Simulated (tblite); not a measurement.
# SiNH2ClF (SMILES [NH][SiH](F)Cl) at GFN2-xTB

Aim: the energy difference between two shapes of SiNH2ClF at GFN2-xTB, from 2 runs. 

Program for the calculation: tblite 0.8.0.

## (1) The molecule

SiNH2ClF: 6 atoms, total charge 0, spin state doublet. As SMILES, `[NH][SiH](F)Cl`. The shape was relaxed beforehand at GFN2-xTB. This is one conformer, not always the lowest.

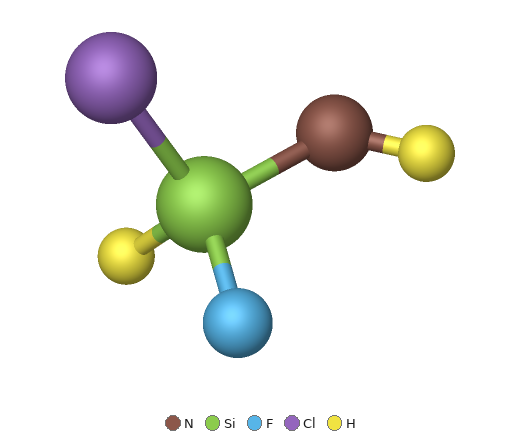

Viewed from a chosen angle; nitrogen brown, silicon green, fluorine blue, chlorine purple, hydrogen yellow.

## (2) Vibrational wavenumbers at GFN2-xTB

Contents of molecule.xyz:

```xyz
6

N     -0.983280     0.869363    -0.187249
Si     0.147815    -0.372593    -0.021446
F      1.662270     0.113827    -0.287005
Cl     0.087980    -1.031141     1.874557
H     -0.818840     1.840632    -0.391946
H     -0.095946    -1.420078    -0.986901
```

Contents of run.py:

```python
import json
import numpy as np
from tblite.interface import Calculator
from tblite.interface import symbols_to_numbers
from ase.data import atomic_masses

symbols = list(map(str, np.loadtxt("molecule.xyz", skiprows=2, usecols=0, dtype=str, ndmin=1)))
numbers = np.array(symbols_to_numbers(symbols))
positions = np.loadtxt("molecule.xyz", skiprows=2, usecols=(1, 2, 3), ndmin=2) / 0.5291772

calc = Calculator("GFN2-xTB", numbers, positions, charge=0, uhf=1)
calc.set("verbosity", 0)
calc.set("accuracy", 0.01)
calc.add("spin-polarization", 1.0)
sp = calc.singlepoint()
h = 0.005  # bohr
n = positions.size
H, D = np.zeros((n, n)), np.zeros((n, 3))
for a in range(n):
    g, d = [], []
    for sign in (1, -1):
        x = positions.ravel().copy()
        x[a] += sign * h
        calc.update(x.reshape(-1, 3))
        y = calc.singlepoint()
        g.append(y.get('gradient').ravel())
        d.append(y.get('dipole'))
    H[a], D[a] = (g[0] - g[1]) / (2 * h), (d[0] - d[1]) / (2 * h)
mass = np.repeat(atomic_masses[numbers], 3)
H = (H + H.T) / 2 / np.sqrt(np.outer(mass, mass))
# project out translations and rotations
com = positions - atomic_masses[numbers] @ positions / atomic_masses[numbers].sum()
T = [np.tile(v, len(numbers)) for v in np.eye(3)] + [np.cross(com, v).ravel() for v in np.eye(3)]
U, sv, _ = np.linalg.svd((np.array(T) * np.sqrt(mass)).T)
Q = U[:, (sv > 1e-3 * sv.max()).sum():]
w, V = np.linalg.eigh(Q.T @ H @ Q)
freq = np.sign(w) * np.sqrt(np.abs(w)) * 5140.487
inten = (((Q @ V).T / np.sqrt(mass)) @ D) ** 2
inten = inten.sum(axis=1) * 974.88
print(f"E = {sp.get('energy'):.8f} Eh, max gradient {np.abs(sp.get('gradient')).max():.2e} Eh/bohr")
print("mode   frequency/cm^-1   IR/(km/mol)")
for i, (v, s) in enumerate(zip(freq, inten), 1):
    print(f"{i:4d} {v:14.2f} {s:14.3f}")
zpe = freq[freq > 0].sum() / 2 / 219474.63
print(f"imaginary modes: {(freq < -10).sum()}, zero-point energy {zpe:.6f} Eh = {zpe * 627.5095:.4f} kcal/mol")
out = {k: np.asarray(sp.get(k)).tolist() for k in ("energy", "gradient", "charges", "dipole", "orbital-energies", "orbital-occupations")}
out.update(symbols=symbols, positions=(positions * 0.529177210903).tolist(), frequencies=freq.tolist(), intensities=inten.tolist(), zpe=zpe)
json.dump(out, open("results.json", "w"))
```

Run with:

```
$ python run.py
```

What it wrote:

```text
E = -14.99176467 Eh, max gradient 1.80e-05 Eh/bohr
mode   frequency/cm^-1   IR/(km/mol)
   1         128.22         37.868
   2         167.73         11.519
   3         196.86         49.409
   4         246.64         88.496
   5         490.20         63.511
   6         593.49         24.164
   7         607.30        150.406
   8         649.84        169.230
   9         787.03        170.883
  10         957.02         75.145
  11        2382.86         83.114
  12        3468.64          4.581
imaginary modes: 0, zero-point energy 0.024321 Eh = 15.2619 kcal/mol
```

Wall time 0.49 s (1 thread of Intel Xeon at 2.70GHz, shared host).

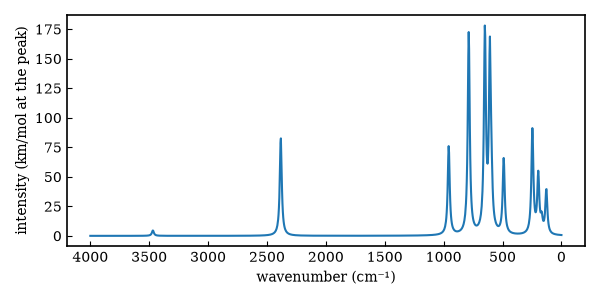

Harmonic infrared spectrum, unscaled, lines broadened by 10 cm⁻¹.

## (3) The distorted shape: energy and gradient at GFN2-xTB

Contents of input.xyz:

```xyz
6
start geometry
N     -1.181132    -0.265074     0.187176
Si    -0.042312    -1.483174     0.325146
F      1.487968    -1.045804     0.062676
Cl    -0.096242    -2.205794     2.209406
H     -0.831160     1.830030    -0.440390
H     -0.291582    -2.544044    -0.632474
```

Contents of run.py:

```python
"""GFN2-xTB energy and gradient"""
import json
import numpy as np
from tblite.interface import Calculator
from tblite.interface import symbols_to_numbers

symbols = list(map(str, np.loadtxt("input.xyz", skiprows=2, usecols=0, dtype=str, ndmin=1)))
numbers = np.array(symbols_to_numbers(symbols))
positions = np.loadtxt("input.xyz", skiprows=2, usecols=(1, 2, 3), ndmin=2) / 0.5291772

calculator = Calculator("GFN2-xTB", numbers, positions, charge=0, uhf=1)
calculator.set("accuracy", 0.1)
calculator.add("spin-polarization", 1.0)
res = calculator.singlepoint()

print(f"Total energy: {res.get('energy'):.8f} Eh")
eps = np.atleast_2d(res.get("orbital-energies")) * 27.211386
occ = np.atleast_2d(res.get("orbital-occupations"))
filled = occ.sum(axis=0) if eps.shape[0] == 1 else occ[0]
homo = np.nonzero(filled > 0.5)[0].max()
print("  MO   occupation   energy/eV")
for i in range(max(0, homo - 4), min(eps.shape[1], homo + 5)):
    print(f"{i + 1:4d} {filled[i]:10.4f} {eps[0, i]:12.4f}")
mu = res.get("dipole") * 2.541746
print(f"|mu|: {np.linalg.norm(mu):.4f} D, components " + " ".join(f"{c:.4f}" for c in mu))
q = res.get("charges")
g = res.get("gradient")
print("atom     charge      dE/dx        dE/dy        dE/dz   (Eh/bohr)")
for i, s in enumerate(symbols):
    print(f"{s:<2}{i + 1:<3} {q[i]:9.4f} {g[i, 0]:12.7f} {g[i, 1]:12.7f} {g[i, 2]:12.7f}")
print(f"gradient norm {np.linalg.norm(g):.6f} Eh/bohr")
out = {k: np.asarray(res.get(k)).tolist() for k in ("energy", "gradient", "charges", "dipole", "orbital-energies", "orbital-occupations")}
out.update(symbols=symbols, positions=(positions * 0.529177210903).tolist())
json.dump(out, open("results.json", "w"))
```

Run with:

```
$ python run.py
```

What it wrote:

```text
------------------------------------------------------------
  cycle        total energy    energy error   density error
------------------------------------------------------------
      1     -14.13574015766  -1.4187355E+01   2.6906945E-01
      2     -14.20684566774  -7.1105510E-02   3.3969358E-01
      3     -14.80885396471  -6.0200830E-01   1.6580068E-01
      4     -14.77056083707   3.8293128E-02   1.2508481E-01
      5     -14.77327981715  -2.7189801E-03   9.8252702E-02
      6     -14.84325444809  -6.9974631E-02   5.2764582E-02
      7     -14.84816640168  -4.9119536E-03   5.0563514E-02
      8     -14.84872717612  -5.6077444E-04   5.6974384E-02
      9     -14.85150872360  -2.7815475E-03   4.4925953E-02
     10     -14.85236682649  -8.5810289E-04   2.8780153E-02
     11     -14.85306715956  -7.0033307E-04   2.5685828E-02
     12     -14.85361278647  -5.4562692E-04   2.0436600E-02
     13     -14.85466740191  -1.0546154E-03   8.8286365E-03
     14     -14.85487517527  -2.0777336E-04   5.5121140E-03
     15     -14.85499274784  -1.1757258E-04   1.1631529E-03
     16     -14.85498212798   1.0619860E-05   1.4938621E-03
     17     -14.85499367332  -1.1545337E-05   4.0803158E-04
     18     -14.85499369093  -1.7611249E-08   2.4121236E-04
     19     -14.85499370277  -1.1836763E-08   4.0307858E-04
     20     -14.85499388221  -1.7943875E-07   1.4084846E-04
     21     -14.85499389100  -8.7936503E-09   1.2180161E-04
     22     -14.85499390469  -1.3691050E-08   6.0577620E-05
     23     -14.85499391272  -8.0290246E-09   4.3882845E-05
     24     -14.85499391409  -1.3677646E-09   1.9655639E-05
     25     -14.85499391438  -2.9482017E-10   8.1071163E-06
     26     -14.85499391443  -5.1658233E-11   2.2274797E-06
     27     -14.85499391445  -1.8721025E-11   1.4486132E-06
------------------------------------------------------------

 total:                                   0.022 sec
Total energy: -14.85499391 Eh
  MO   occupation   energy/eV
   9     1.0000     -13.1120
  10     1.0000     -12.9767
  11     1.0000     -12.4847
  12     1.0000     -12.2343
  13     1.0000     -12.1417
  14     0.0000      -9.2155
  15     0.0000      -4.7033
  16     0.0000      -3.9751
  17     0.0000      -3.7017
|mu|: 1.0977 D, components -0.4558 -0.0337 -0.9981
atom     charge      dE/dx        dE/dy        dE/dz   (Eh/bohr)
N 1     -0.2053    0.0099898   -0.0292889    0.0057129
Si2      0.5711   -0.0140625    0.0125487   -0.0008365
F 3     -0.2567    0.0030407   -0.0008398    0.0000471
Cl4     -0.1900    0.0002953   -0.0011013    0.0004051
H 5      0.0971    0.0010533    0.0192032   -0.0055679
H 6     -0.0161   -0.0003165   -0.0005219    0.0002392
gradient norm 0.041939 Eh/bohr
```

Wall time 0.33 s (1 thread of Intel Xeon at 2.70GHz, shared host).

## (4) Outcome

Level: GFN2-xTB.

| quantity | value |
| --- | --- |
| first shape: total energy | -14.99176 Eh |
| first shape: dipole moment | 1.29 D |
| first shape: HOMO energy (α spin) | -12.06 eV |
| first shape: LUMO energy (α spin) | -4.80 eV |
| first shape: largest force on an atom | 0.001 eV/Å |
| first shape: lowest harmonic wavenumber | 128 cm⁻¹ |
| first shape: highest harmonic wavenumber | 3469 cm⁻¹ |
| first shape: zero-point energy | 63.9 kJ/mol |
| distorted shape: total energy | -14.85499 Eh |
| distorted shape: dipole moment | 1.10 D |
| distorted shape: HOMO energy (α spin) | -12.14 eV |
| distorted shape: LUMO energy (α spin) | -9.22 eV |
| distorted shape: largest force on an atom | 1.618 eV/Å |
| energy change with the atoms displaced | 3.722 eV |

**Reading.** With the atoms displaced the energy rises by 3.72 eV (359 kJ/mol). All 12 modes are real, so the shape is a minimum at this level. Mulliken charges (first shape) run from -0.31 on N1 to +0.57 on Si2. Mulliken charges (distorted shape) run from -0.26 on F3 to +0.57 on Si2.
